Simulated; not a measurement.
# TiSi (model cell, started as CsCl type), mode at q = (0, -0.5, -0.5) of 191.4i cm⁻¹, pattern of space group no. 10: energy from the parent against largest atomic shift, fitted and tested on a withheld row

System: TiSi (model cell, started as CsCl type), mode at q = (0, -0.5, -0.5) of 191.4i cm⁻¹, pattern of space group no. 10, 2 Ti and 2 Si in the cell. Cell as run: a = 3.079, b = 4.354, c = 4.354 Å, angles 90.0, 90.0, 90.0°, 4 atoms. From the study “What TiSi (model cell, started as CsCl type) distorts into”.

Method: DFT PBEsol, scalar-relativistic, plane waves, PAW. Settings shared by all rows: cutoff 420 eV, Methfessel-Paxton occupations, smearing width 0.15 eV. Each path keeps the symmetry of its pattern, so a lower phase may lie along a pattern not tried. The starting cell was built on a prototype and not taken from a measurement, so the phase need not exist.

The table, with one value held back:

```
largest atomic shift (Å)  energy from the parent (meV/atom)
                       0                                0.0
                    0.04                               -3.0
                    0.08                              -11.5
                    0.14                              -30.4
                    0.22                              -57.8
                    0.32                              -72.9
                    0.45                                  ?
                     0.6                              192.5
```

Q: Choose a law, fit it, and give the withheld energy from the parent (largest atomic shift = 0.45 Å).

**Law.** Measured from the parent, where it is zero, the energy is expanded in even powers of the amplitude, as for a mode whose two signs are alike. In symbols, E = c2 u² + c4 u⁴ + c6 u⁶, with energy from the parent in meV/atom.

**Fit.** Least squares on 6 rows gives c2 = -1729.31, c4 = 11407.7 and c6 = -14218.7.

```
largest atomic shift (Å)  computed     fit  computed − fit
                    0.04      -3.0   -2.74           -0.26
                    0.08     -11.5  -10.60           -0.90
                    0.14     -30.4  -29.62           -0.78
                    0.22     -57.8  -58.59            0.79
                    0.32     -72.9  -72.73           -0.17
                     0.6     192.5  192.50            0.00
```

The quadratic term is negative, so the parent is unstable along this mode; the fit's minimum lies at u = 0.302 Å, 73.6 meV/atom down.

**Prediction.** At largest atomic shift = 0.45 Å the law predicts -0.47 meV/atom. The computed value is -21.1 meV/atom, 20.63 below the prediction. The row lies between fitted rows, so this is an interpolation. The miss is 35 times the rms residual of the fit, 0.60.

So the prediction fails: the law follows the fitted rows but not this one.

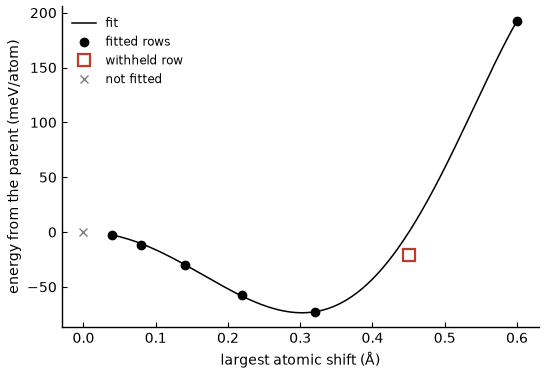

The rows, the fitted law and the withheld row.

Wall times in the study that this comes from, which may hold more runs than are used here (PBEsol, TiSi, cutoff 420 eV), all on 4 threads of Arm Neoverse V2, shared host:

| run | atoms | k-mesh | q-mesh | runs | wall time |
| --- | --- | --- | --- | --- | --- |
| SCF | 2 | 6×6×6 | – | 1 | 0.47 s |
| cell relaxation | 2 | 12×12×12 | – | 2 | 1.6 to 2.2 s each |
| DFPT phonons | 2 | 12×12×12 | 4×4×4 | 1 | 2 min |
| SCF | 8 | 10×8×4 | – | 9 | 4.6 to 7.4 s each |
| cell relaxation | 8 | 10×8×4 | – | 1 | 62 s |
| DFPT phonons | 8 | 10×8×4 | – | 1 | 2.1 min |
| SCF | 4 | 12×8×8 | – | 23 | 1.4 to 10 s each |
| cell relaxation | 4 | 12×8×8 | – | 2 | 33 to 35 s each |
| DFPT phonons | 4 | 12×8×8 | – | 2 | 31 to 41 s each |

[Logs are printed without paths, hosts, clocks, repeated set-up lines and the standing remarks that a program may print on its own settings, such as how far it seeks lower states.]

[Hosts, paths, dates, database ids (printed as entryN), source tags and the programs' standing remarks are cut or masked in the printed files.]
